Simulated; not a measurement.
# Phonons of YAs

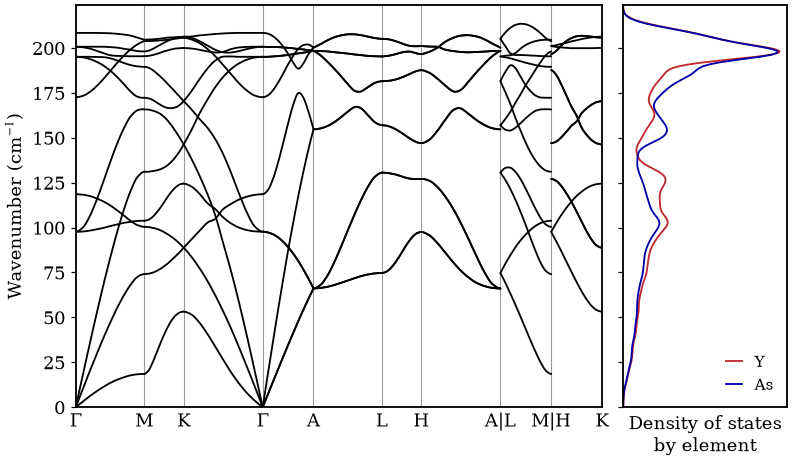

YAs in the hexagonal space group P6₃/mmc, a = 4.873 Å and c = 5.685 Å. The phonons were computed with PBEsol by linear response on a 2 × 2 × 2 mesh of wavevectors (a plane-wave cutoff of 420 eV and 12 × 12 × 8 k-points), at the computed lattice constants. The density of states beside it is slightly smoothed.

With four atoms in the primitive cell there are 12 branches, three of them acoustic. The highest frequency on these lines is 214 cm⁻¹, between L and M, about 40 % of the way from L. The density of states peaks near 198 cm⁻¹; half of all modes lie below 167 cm⁻¹. Along Γ–A, for example, the two lowest branches coincide: they are the transverse acoustic pair, which reaches 66.1 cm⁻¹ at A. Next to Γ, towards M, the slopes of the three acoustic branches are 0.8, 2.5 and 4.4 km/s; these are the speeds of sound in that direction.

This is a hypothetical crystal: its structure was drawn up for calculations, not measured.

Cost of the run (DFPT phonons, PBEsol, YAs, 4 atoms, k-mesh 12×12×8, cutoff 420 eV, q-mesh 2×2×2): 10 min of wall time on 4 threads of Arm Neoverse V1, shared host.
